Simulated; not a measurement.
# How the atoms sit in TiC

TiC (space group P6₃/mmc, No. 194), with a = 3.615 Å and c = 4.288 Å. Cell and atoms were relaxed with PBE.

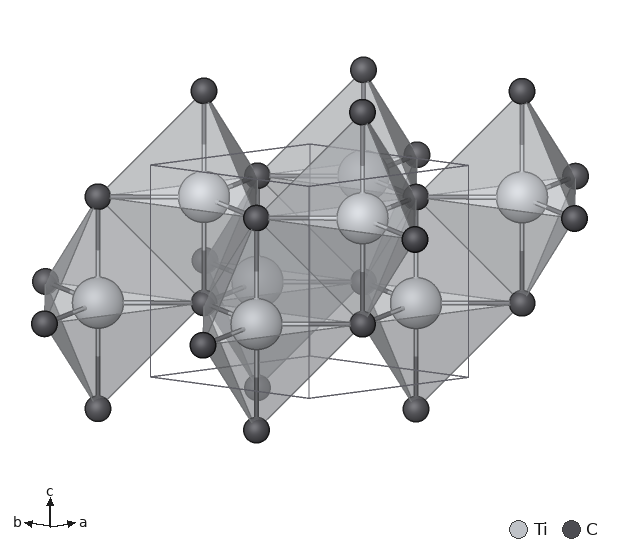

The Ti atoms sit inside the shaded polyhedra. Thin lines mark the conventional cell. Atoms beyond the cell are drawn where they complete the neighbours of those inside.

Each Ti has five C neighbours, 2.09–2.14 Å away, at the corners of a trigonal bipyramid. The TiC₅ trigonal bipyramids share edges and corners with one another. Each C is bound to five Ti. The bonds link all atoms into one three-dimensional net.

With 2 formula units in a cell of 48.5 Å³ the density is 4.10 g/cm³. The structure was constructed for the calculation and doesn't come from an experiment.

The run (cell relaxation, PBE, TiC, 4 atoms, k-mesh 12×12×8, cutoff 420 eV) took 5.1 s on 4 threads of Arm Neoverse V1, shared host.
